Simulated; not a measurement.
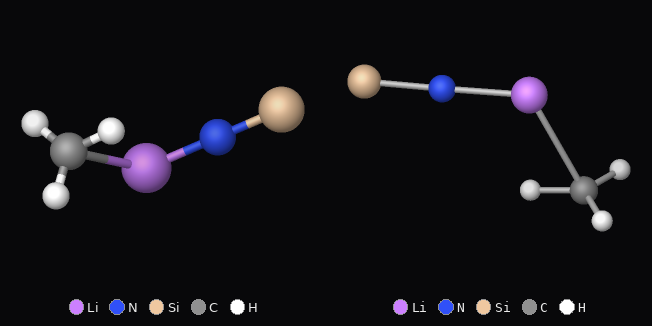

Both panels show the same species.

Charge 0, doublet. Computed geometry: PBE0-D4/def2-TZVP optimisation. No frequency run is at hand to confirm it as a minimum.

**Which formula does it have?**

CH₃LiNSi, 7 atoms: 1 carbon, 3 hydrogen, 1 lithium, 1 nitrogen and 1 silicon.

**Count the bonded pairs by element.**

3 C–H, 1 Li–N, 1 N–Si, 1 C–Li. Sticks follow a distance rule.

**How many atoms are distinct by symmetry?**

6: 1 Li, 1 N, 1 Si, 1 C, 1 H, 2 H.

Cost: the PBE0-D4/def2-TZVP run behind this (7 atoms in its input) took 36 s (wall time) on 2 threads of Arm Neoverse V2. The host was shared with other jobs. The program was a development build.
